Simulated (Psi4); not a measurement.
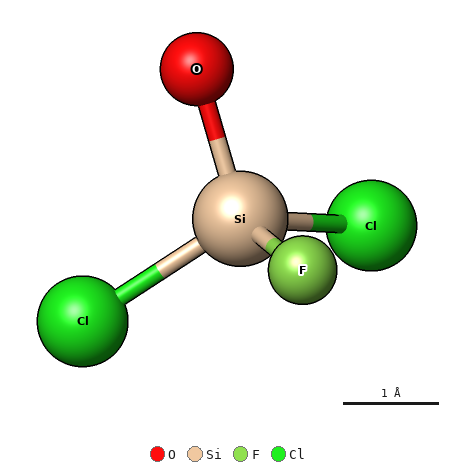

Fig. 1: The structure as given in the input (ball-and-stick view, seen at a tilt). Bond lengths as drawn: Cl–Si 2.01 Å, F–Si 1.57 Å and O–Si 1.64 Å.

Run report: SiCl2OF (charge +1), single-point calculation

SiCl2OF, charge +1, computed with CCSD(T)/cc-pVDZ, RHF (Psi4 1.11).

The run did not end well. The geometry is that of the parent species in another charge or spin state. The geometry comes from this level: PBE0-D4/def2-TZVP.

Input (job.py):
```python
import psi4

psi4.set_memory(2200000000)
psi4.set_num_threads(1)
psi4.core.set_output_file('cl2fosi.out', False)

molecule = psi4.geometry("""
1 1
O
Si 1 1.6431
F 2 1.573773 1 113.31762
Cl 2 2.011634 3 108.27432 1 116.75747
Cl 2 2.011102 3 107.86673 1 -118.46555
symmetry c1
""")

psi4.set_options({
    'basis': 'cc-pVDZ',
    'reference': 'rhf',
    'puream': True,
    'e_convergence': 1e-09,
    'd_convergence': 1e-08,
    'scf_type': 'pk',
    'num_frozen_docc': 17,
})

e = psi4.energy("ccsd(t)")
print(f'ccsd(t) energy: {e:.10f} Eh')
for k, v in sorted(psi4.core.scalar_variables().items()):
    print(f'{k:45s} {v:18.10f}')
```

Launch command:
```bash
python job.py
```

The program's output:
```
=> Loading Basis Set <=

    Name: CC-PVDZ
    Role: ORBITAL
    Keyword: BASIS

         ---------------------------------------------------------
                                   SCF
                              RHF Reference
                        1 Threads,   2098 MiB Core
         ---------------------------------------------------------

  ==> Geometry <==

    Molecular point group: c1
    Full point group: C1

    Geometry (in Angstrom), charge = 1, multiplicity = 1:

       Center              X                  Y                   Z               Mass
    ------------   -----------------  -----------------  -----------------  -----------------
         O            0.006034252464    -0.279477519065    -1.832675237169    15.994914619570
         SI           0.006034252464    -0.279477519065    -0.189575237169    27.976926534650
         F            0.006034252464    -1.724712132417     0.433368073172    18.998403162730
         CL          -1.699603693430     0.640193537158     0.350494847015    34.968852682000
         CL           1.688737499009     0.648265020964     0.404002742451    34.968852682000

  Running in c1 symmetry.

  Rotational constants: A =      0.10723  B =      0.06405  C =      0.05702 [cm^-1]
  Rotational constants: A =   3214.63990  B =   1920.23894  C =   1709.48467 [MHz]
  Nuclear repulsion =  367.622602246102815

  Charge       = 1
  Multiplicity = 1
  Electrons    = 64
  Nalpha       = 32
  Nbeta        = 32

  ==> Algorithm <==

  SCF Algorithm Type is PK.
  DIIS enabled.
  MOM disabled.
  Fractional occupation disabled.
  Guess Type is SAD.
  Energy threshold   = 1.00e-09
  Density threshold  = 1.00e-08
  Integral threshold = 1.00e-12

  ==> Primary Basis <==

  Basis Set: CC-PVDZ
    Blend: CC-PVDZ
    Number of shells: 36
    Number of basis functions: 82
    Number of Cartesian functions: 87
    Spherical Harmonics?: true
    Max angular momentum: 2

  ==> Integral Setup <==

  Using in-core PK algorithm.
   Calculation information:
      Number of atoms:                   5
      Number of AO shells:              36
      Number of primitives:            194
      Number of atomic orbitals:        87
      Number of basis functions:        82

      Integral cutoff                 1.00e-12
      Number of threads:                 1

  Performing in-core PK
  Using 11583812 doubles for integral storage.
  We computed 210725 shell quartets total.
  Whereas there are 222111 unique shell quartets.

  ==> DiskJK: Disk-Based J/K Matrices <==

    J tasked:                  Yes
    K tasked:                  Yes
    wK tasked:                  No
    Memory [MiB]:             1573
    Schwarz Cutoff:          1E-12

  Minimum eigenvalue in the overlap matrix is 1.7193669218E-02.
  Reciprocal condition number of the overlap matrix is 5.2239677233E-03.
    Using symmetric orthogonalization.

  ==> Pre-Iterations <==

  SCF Guess: Superposition of Atomic Densities via on-the-fly atomic UHF (no occupation information).

   -------------------------
    Irrep   Nso     Nmo
   -------------------------
     A         82      82
   -------------------------
    Total      82      82
   -------------------------

  ==> Iterations <==

                        Total Energy        Delta E     RMS |[F,P]|

   @RHF iter SAD: -1381.63484646749157   -1.38163e+03   0.00000e+00
   @RHF iter   1: -1381.50697665850385    1.27870e-01   7.97218e-03 ADIIS/DIIS
   @RHF iter   2: -1381.34788634659549    1.59090e-01   1.22903e-02 ADIIS/DIIS
   @RHF iter   3: -1381.80658655539537   -4.58700e-01   2.32264e-03 ADIIS/DIIS
   @RHF iter   4: -1381.82808511267149   -2.14986e-02   1.79086e-03 ADIIS/DIIS
   @RHF iter   5: -1381.83912852238609   -1.10434e-02   1.07475e-03 ADIIS/DIIS
   @RHF iter   6: -1381.85093069562254   -1.18022e-02   2.12006e-04 ADIIS/DIIS
   @RHF iter   7: -1381.85247923125871   -1.54854e-03   9.97102e-05 DIIS
   @RHF iter   8: -1381.85281678426759   -3.37553e-04   4.33778e-05 DIIS
   @RHF iter   9: -1381.85291419996179   -9.74157e-05   3.11883e-05 DIIS
   @RHF iter  10: -1381.85293112069280   -1.69207e-05   9.23480e-06 DIIS
   @RHF iter  11: -1381.85293466106077   -3.54037e-06   6.23183e-06 DIIS
   @RHF iter  12: -1381.85293536470704   -7.03646e-07   4.63078e-06 DIIS
   @RHF iter  13: -1381.85293567740496   -3.12698e-07   1.77861e-06 DIIS
   @RHF iter  14: -1381.85293578496317   -1.07558e-07   1.67549e-06 DIIS
   @RHF iter  15: -1381.85293595775261   -1.72789e-07   1.59477e-06 DIIS
   @RHF iter  16: -1381.85293640893315   -4.51181e-07   1.31207e-06 DIIS
   @RHF iter  17: -1381.85293726004807   -8.51115e-07   5.44980e-07 DIIS
   @RHF iter  18: -1381.85293733508001   -7.50319e-08   3.46058e-07 DIIS
   @RHF iter  19: -1381.85293734336551   -8.28550e-09   2.58582e-07 DIIS
   @RHF iter  20: -1381.85293734665697   -3.29146e-09   2.00199e-07 DIIS
   @RHF iter  21: -1381.85293734963511   -2.97814e-09   1.25650e-07 DIIS
   @RHF iter  22: -1381.85293735059440   -9.59290e-10   5.39247e-08 DIIS
   @RHF iter  23: -1381.85293735076129   -1.66892e-10   2.79942e-08 DIIS
   @RHF iter  24: -1381.85293735080722   -4.59295e-11   1.36239e-08 DIIS
   @RHF iter  25: -1381.85293735081950   -1.22782e-11   5.84898e-09 DIIS
  Energy and wave function converged.

  ==> Post-Iterations <==

    Orbital Energies [Eh]
    ---------------------

    Doubly Occupied:

       1A   -105.109987     2A   -105.100986     3A    -69.204293
       4A    -26.538460     5A    -21.111196     6A    -10.836334
       7A    -10.827618     8A     -8.303077     9A     -8.300417
      10A     -8.299642    11A     -8.294401    12A     -8.291699
      13A     -8.291020    14A     -6.541414    15A     -4.650600
      16A     -4.648232    17A     -4.647908    18A     -1.841432
      19A     -1.722767    20A     -1.377908    21A     -1.352106
      22A     -1.073669    23A     -0.997310    24A     -0.968211
      25A     -0.912912    26A     -0.895648    27A     -0.844825
      28A     -0.799537    29A     -0.740042    30A     -0.723973
      31A     -0.718838    32A     -0.707891

    Virtual:

      33A     -0.433671    34A     -0.061151    35A     -0.031591
      36A     -0.011306    37A      0.024749    38A      0.121372
      39A      0.158717    40A      0.207966    41A      0.241377
      42A      0.278435    43A      0.302889    44A      0.312577
      45A      0.419107    46A      0.526652    47A      0.538962
      48A      0.568735    49A      0.573355    50A      0.598049
      51A      0.653797    52A      0.672813    53A      0.722996
      54A      0.738220    55A      0.743035    56A      0.755902
      57A      0.776466    58A      0.828394    59A      0.871452
      60A      0.875331    61A      0.922878    62A      0.945973
      63A      0.973029    64A      1.000275    65A      1.023165
      66A      1.262493    67A      1.278774    68A      1.378327
      69A      1.436596    70A      1.470617    71A      1.710678
      72A      2.354263    73A      2.496770    74A      2.520041
      75A      2.607810    76A      2.637184    77A      2.957733
      78A      3.748736    79A      3.754453    80A      3.819029
      81A      3.830013    82A      4.058853

    Final Occupation by Irrep:
              A
    DOCC [    32 ]
    NA   [    32 ]
    NB   [    32 ]

  @RHF Final Energy: -1381.85293735081950

   => Energetics <=

    Nuclear Repulsion Energy =            367.6226022461028151
    One-Electron Energy =               -2629.6023736895949696
    Two-Electron Energy =                 880.1268340926726523
    Total Energy =                      -1381.8529373508195022

Computation Completed

Properties will be evaluated at   0.000000,   0.000000,   0.000000 [a0]

Properties computed using the SCF density matrix

 Multipole Moments:

 ------------------------------------------------------------------------------------
     Multipole            Electronic (a.u.)      Nuclear  (a.u.)        Total (a.u.)
 ------------------------------------------------------------------------------------

 L = 1.  Multiply by 2.5417464519 to convert [e a0] to [Debye]
 Dipole X            :         -0.0553484            0.0044154           -0.0509330
 Dipole Y            :         -0.0778620            0.4400811            0.3622191
 Dipole Z            :         -0.0269031           -1.1124507           -1.1393537
 Magnitude           :                                                    1.1966302

 ------------------------------------------------------------------------------------

	total time  =         14 seconds =       0.23 minutes
 MINTS: Wrapper to libmints.

   Calculation information:
      Number of threads:                 1
      Number of atoms:                   5
      Number of AO shells:              36
      Number of SO shells:              36
      Number of primitives:            194
      Number of atomic orbitals:        87
      Number of basis functions:        82

      Number of irreps:                  1
      Integral cutoff                 1.00e-12
      Number of functions per irrep: [  82 ]

 OEINTS: Overlap, kinetic, potential, dipole, and quadrupole integrals
         stored in file 35.

      Computing two-electron integrals...done
      Computed 5072325 non-zero two-electron integrals.
        Stored in file 33.

	Wfn Parameters:
	--------------------
	Wavefunction         = CCSD_T
	Number of irreps     = 1
	Number of MOs        = 82
	Number of active MOs = 65
	AO-Basis             = NONE
	Semicanonical        = false
	Reference            = RHF
	Print Level          = 1

	IRREP	# MOs	# FZDC	# DOCC	# SOCC	# VIRT	# FZVR
	-----	-----	------	------	------	------	------
	 A	   82	    17	    15	    0	    50	    0
	Transforming integrals...
	IWL integrals will be deleted.
	(OO|OO)...
	Presorting SO-basis two-electron integrals.
	Sorting File: SO Ints (nn|nn) nbuckets = 1
	Constructing frozen core operators
	Starting first half-transformation.
	Sorting half-transformed integrals.
	First half integral transformation complete.
	Starting second half-transformation.
	Two-electron integral transformation complete.
	(OO|OV)...
	Starting second half-transformation.
	Two-electron integral transformation complete.
	(OO|VV)...
	Starting second half-transformation.
	Two-electron integral transformation complete.
	(OV|OO)...
	Starting first half-transformation.
	Sorting half-transformed integrals.
	First half integral transformation complete.
	Starting second half-transformation.
	Two-electron integral transformation complete.
	(OV|OV)...
	Starting second half-transformation.
	Two-electron integral transformation complete.
	(OV|VV)...
	Starting second half-transformation.
	Two-electron integral transformation complete.
	(VV|OO)...
	Starting first half-transformation.
	Sorting half-transformed integrals.
	First half integral transformation complete.
	Starting second half-transformation.
	Two-electron integral transformation complete.
	(VV|OV)...
	Starting second half-transformation.
	Two-electron integral transformation complete.
	(VV|VV)...
	Starting second half-transformation.
	Two-electron integral transformation complete.
	Frozen core energy     =  -1596.09931260577901

	Size of irrep 0 of <ab|cd> integrals:      6.250 (MW) /     50.000 (MB)
	Total:                                     6.250 (MW) /     50.000 (MB)

	Size of irrep 0 of <ia|bc> integrals:      1.875 (MW) /     15.000 (MB)
	Total:                                     1.875 (MW) /     15.000 (MB)

	Size of irrep 0 of tijab amplitudes:       0.562 (MW) /      4.500 (MB)
	Total:                                     0.562 (MW) /      4.500 (MB)

	Nuclear Rep. energy          =    367.62260224610282
	SCF energy                   =  -1381.85293735081950
	One-electron energy          =   -275.39831674235512
	Two-electron energy          =    122.02208975121472
	Reference energy             =  -1381.85293735081655

	total time  =          4 seconds =       0.07 minutes
            **************************
            *                        *
            *        CCENERGY        *
            *                        *
            **************************

    Nuclear Rep. energy (wfn)     =  367.622602246102815
    SCF energy          (wfn)     = -1381.852937350819502
    Reference energy    (file100) = -1381.852937350816546

    Input parameters:
    -----------------
    Wave function   =     CCSD_T
    Reference wfn   =     RHF
    Brueckner       =     No
    Memory (Mbytes) =     2200.0
    Maxiter         =     50
    R_Convergence   =     1.0e-07
    E_Convergence   =     1.0e-09
    Restart         =     Yes
    DIIS            =     Yes
    AO Basis        =     NONE
    ABCD            =     NEW
    Cache Level     =     2
    Cache Type      =     LOW
    Print Level     =     1
    Num. of threads =     1
    # Amps to Print =     10
    Print MP2 Amps? =     No
    Analyze T2 Amps =     No
    Print Pair Ener =     No
    Local CC        =     No
    SCS-MP2         =     False
    SCSN-MP2        =     False
    SCS-CCSD        =     False

MP2 correlation energy -0.6981645756881548
                Solving CC Amplitude Equations
                ------------------------------
  Iter             Energy              RMS        T1Diag      D1Diag    New D1Diag    D2Diag
  ----     ---------------------    ---------   ----------  ----------  ----------   --------
     0        -0.698164575688155    0.000e+00    0.000000    0.000000    0.000000    0.188355
     1        -0.704647274325718    2.242e-01    0.036295    0.191988    0.191988    0.163137
     2        -0.730066899004729    1.918e-01    0.030876    0.160166    0.160166    0.222555
     3        -0.749342353067003    9.029e-02    0.047785    0.252594    0.252594    0.268939
     4        -0.760314025113471    6.602e-02    0.068308    0.363057    0.363057    0.328771
     5        -0.760978631045326    4.205e-02    0.082789    0.440920    0.440920    0.380864
     6        -0.762748513614124    3.171e-02    0.091221    0.486876    0.486876    0.416252
     7        -0.766033905789925    2.146e-02    0.099803    0.533695    0.533695    0.449235
     8        -0.766124519617581    1.505e-02    0.101588    0.543902    0.543902    0.458562
     9        -0.766154663357710    1.163e-02    0.103442    0.554327    0.554327    0.464169
[... 31 lines of further cycles ...]
    41        -0.767103210842553    1.802e-05    0.113722    0.611229    0.611229    0.494405
    42        -0.767103403128100    1.481e-05    0.113722    0.611230    0.611230    0.494403
    43        -0.767103167311089    1.229e-05    0.113723    0.611230    0.611230    0.494400
    44        -0.767103083760694    9.848e-06    0.113723    0.611231    0.611231    0.494400
    45        -0.767102951475115    8.435e-06    0.113723    0.611231    0.611231    0.494399
    46        -0.767102964852321    6.761e-06    0.113723    0.611233    0.611233    0.494401
    47        -0.767103019665500    5.814e-06    0.113723    0.611234    0.611234    0.494403
    48        -0.767103056944936    5.129e-06    0.113723    0.611235    0.611235    0.494403
    49        -0.767103228176652    4.694e-06    0.113724    0.611236    0.611236    0.494406
    50        -0.767103239263746    4.104e-06    0.113724    0.611237    0.611237    0.494407

     ** Wave function not converged to 1.0e-07 **
```

Standard output:
```
RuntimeError:
Fatal Error: Coupled Cluster wave function not converged.
```

Outcome:

| quantity | value |
| --- | --- |
| outcome | not converged |
| hardware | 1 thread of AMD EPYC (Zen 3), 24 GiB of memory available, shared host |
| wall time | 100 s |
| peak memory | 0.5 GiB |

Diagnosis:

The run did not converge: “Fatal Error: Coupled Cluster wave function not converged.” Its last values are not results.
